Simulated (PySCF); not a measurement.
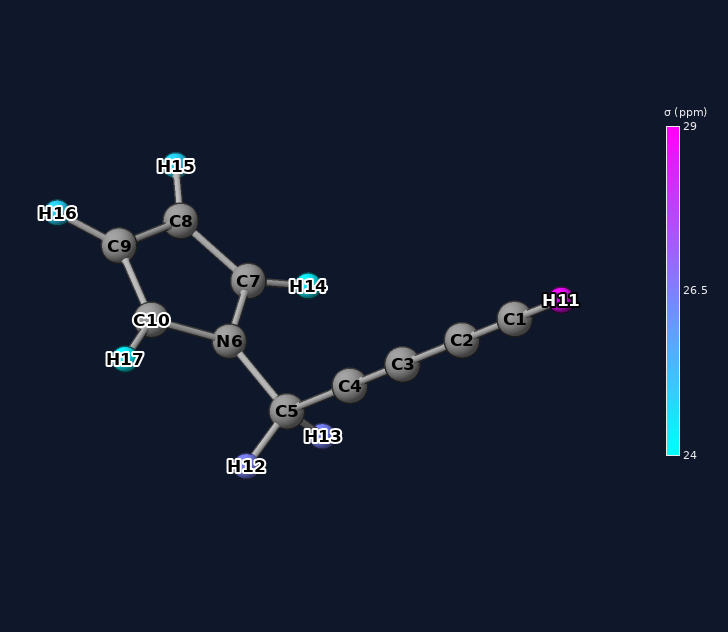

Atoms are coloured by their isotropic NMR shieldings (H only, the others grey). The geometry was computed by an optimisation with PBE0-D3(BJ)/def2-SVP. No frequency run is at hand to confirm it as a minimum. Properties computed with GIAO PBE0/pcSseg-1 NMR shielding, non-relativistic, IEF-PCM acetonitrile (PySCF 2.14.0).

Give the isotropic NMR shieldings of the H atoms atom by atom.

| atom | σ (ppm) |
| --- | --- |
| H11 | 28.77 |
| H12 | 26.43 |
| H13 | 26.41 |
| H14 | 24.30 |
| H15 | 24.78 |
| H16 | 24.79 |
| H17 | 24.31 |

Run time: the PBE0/pcSseg-1 NMR shielding run behind this (17 atoms in its input) took 24 s on one thread (processor not recorded).
